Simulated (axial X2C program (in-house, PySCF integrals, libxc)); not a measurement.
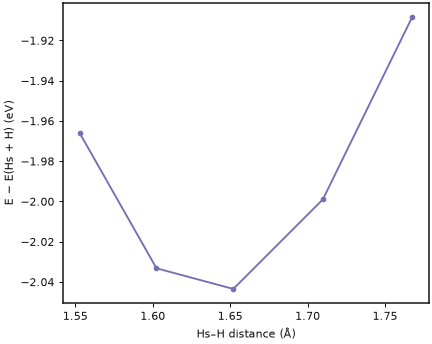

**Figure 1.** Energy at 5 bond lengths, for one set of occupations held fixed; the line joins the points. A polynomial of degree 3 through 5 points gives rₑ = 1.637 Å, ωₑ = 2306 cm⁻¹ and Bₑ = 6.266 cm⁻¹. The minimum lies 2.05 eV below Hs + H, each computed as one determinant at the same level.

Relativistic diatomic calculation, with input and output: HsH

System: HsH, single determinant with M_S = 3/2 and |Λ| = 2 (not the lowest found).
Method: PBE0, spin-free X2C-1e, Hs dyall-cv3z, H dyall-v3z (cores contracted) (axial X2C program (in-house, PySCF integrals, libxc)).

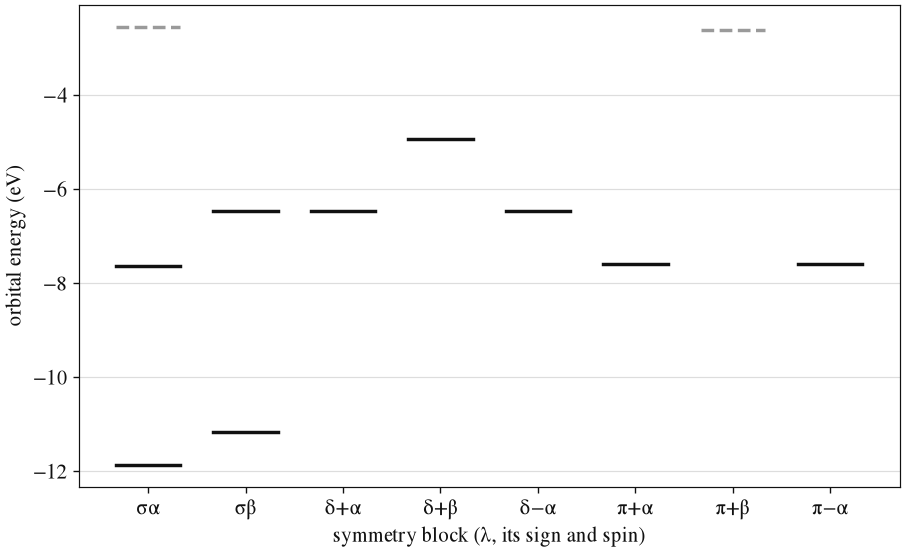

**Figure 2.** Orbital energies near the frontier at 1.65 Å, filled (solid) and empty (dashed); a label such as π−α means λ = −1 and α spin. The highest filled orbital (δ+β; 100 % Hs d) lies at −4.93 eV, the lowest empty one (π+β; 95 % Hs d, 4 % H p) at −2.62 eV.

Input and output of the run follow.

## Input
```
{"zs": [108, 1], "q": 0, "bas": ["dyall-cv3z", "dyall-v3z"], "levels": ["PBE0", "HF", "BP86"], "cc": true, "r0": 1.66, "thr": -2.0, "nmax": 90, "npts": 10, "nst": 2, "ntry": 6}
```

The line is the task of a batch: nuclear charges, charge, bases, the levels to run, a first guess of the distance and further settings. This report covers PBE0 without spin-orbit coupling. The log is that of the reference distance 1.652 Å.

The run was one of a batch that the task file lists, launched with:
```bash
python <driver script> task.json out
```

## Output
```
spin-free X2C-1e  PBE0
basis functions 238  fitting functions 1036  grid points 5065
iter        total energy     max residual
   1     -42616.068129039     3.43e+00
   2     -42616.197176256     3.15e-03
   3     -42616.197318563     4.22e-03
   4     -42616.197327341     5.36e-04
   5     -42616.197328405     5.70e-04
   6     -42616.197328866     9.95e-05
   7     -42616.197328947     1.24e-04
   8     -42616.197328980     1.43e-05
   9     -42616.197328981     3.64e-06
converged
one-electron -57506.68570769  Coulomb 15521.72623140  exact exchange -163.22822648  xc functional -502.60474654  nuclear repulsion 34.59512033
```

## The points of the curve

```csv
R (Å),E (hartree),"dipole (D; origin at the first atom, positive when the second is positive)",highest filled (eV),lowest empty (eV)
1.553,−42616.194486,−0.60,−4.90,−2.62
1.602,−42616.196952,−0.60,−4.91,−2.62
1.652,−42616.197329,−0.61,−4.93,−2.62
1.710,−42616.195694,−0.62,−4.96,−2.69
1.768,−42616.192357,−0.62,−4.98,−2.83
```

## Results in brief

- outcome: converged
- bond length rₑ: 1.637 Å
- ωₑ: 2306 cm⁻¹
- energy at the minimum: −42616.19741 hartree
- depth below the fragments: 2.05 eV
- largest ⟨S²⟩ along the curve: 3.78
- hardware: 1 thread of INTEL XEON PLATINUM @ 2.10GHz (Emerald Rapids), 24 GiB of memory available, shared host
- wall time: 8.1 s
- peak memory: 0.64 GiB

## Notes

Limits: 5 of the 10 points asked for were kept.
